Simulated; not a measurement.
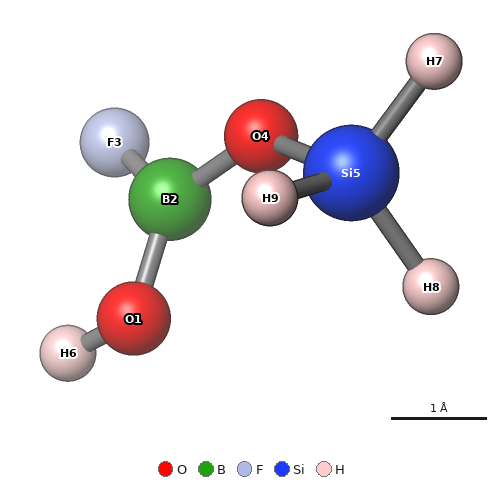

Fig. 1: The structure (ball-and-stick view, seen at a tilt; atoms are numbered from 1 in the order of the input). Bond lengths as drawn: B–F 1.34 Å, B–O 1.35 to 1.36 Å, H–O 0.97 Å, H–Si 1.49 Å and O–Si 1.68 Å.

BSiH4O2F: single-point calculation

System: BSiH4O2F.
Method: HF/def2-SVP, RHF.

The geometry was optimised with B3LYP/def2-SVP.

### Input
```yaml
crystal:
  periodic: [false, false, false]
  atoms:
    - {symbol: O, position_ang: [-1.636000, 0.581441, 0.404263]}
    - {symbol: B, position_ang: [-0.410216, 1.167595, 0.357701]}
    - {symbol: F, position_ang: [-0.279500, 2.464911, 0.660363]}
    - {symbol: O, position_ang: [0.690168, 0.465518, 0.009852]}
    - {symbol: Si, position_ang: [0.945943, -1.134080, -0.431523]}
    - {symbol: H, position_ang: [-2.339923, 1.187761, 0.666379]}
    - {symbol: H, position_ang: [2.401214, -1.273933, -0.693900]}
    - {symbol: H, position_ang: [0.175849, -1.459147, -1.663930]}
    - {symbol: H, position_ang: [0.540864, -2.046066, 0.673795]}
basis:
  gaussian:
    orbitals: def2-SVP
hamiltonian:
  xc: hf
```

Run on 1 thread of Arm Neoverse V1, 24 GiB of memory available, shared host.

Launch command:
```bash
dft run input.yaml --threads 1 --pin off --max-ram 3480MiB --events-out events.jsonl --progress --plain --runs-dir runs
```

### Output
```
Functional definition: HF
  name "HF"
  exchange = exact_x
  correlation = 0
894 factors; integrals over basis functions are off by at most 1.2e-3 eV
mean field evaluation 1: about -15371.3385 eV, gradient 4.3e1 eV
mean field evaluation 2: about -15371.3990 eV, gradient 4.4e1 eV
mean field evaluation 4: about -15375.0609 eV, gradient 2.9e0 eV
mean field evaluation 8: about -15375.0958 eV, gradient 2.5e-1 eV
mean field -15375.09590887 eV, -565.0243530366 hartree, gradient 4.1e-5 eV, S^2 0.000000; 0 other end points of the search recorded, 0 dependent functions left out
reference -15375.09590887 eV, -565.0243530366 hartree; 24, 24 occupied and 70, 70 virtual orbitals, 894 factors
Total energy: -15375.09590887 eV, -565.0243530366 hartree
```

### Summary

- outcome: converged
- total energy: −565.024353 hartree
- basis functions: 94
- SCF solution under orbital rotations: stable
- wall time: 0.87 s
- peak memory: 0.14 GiB
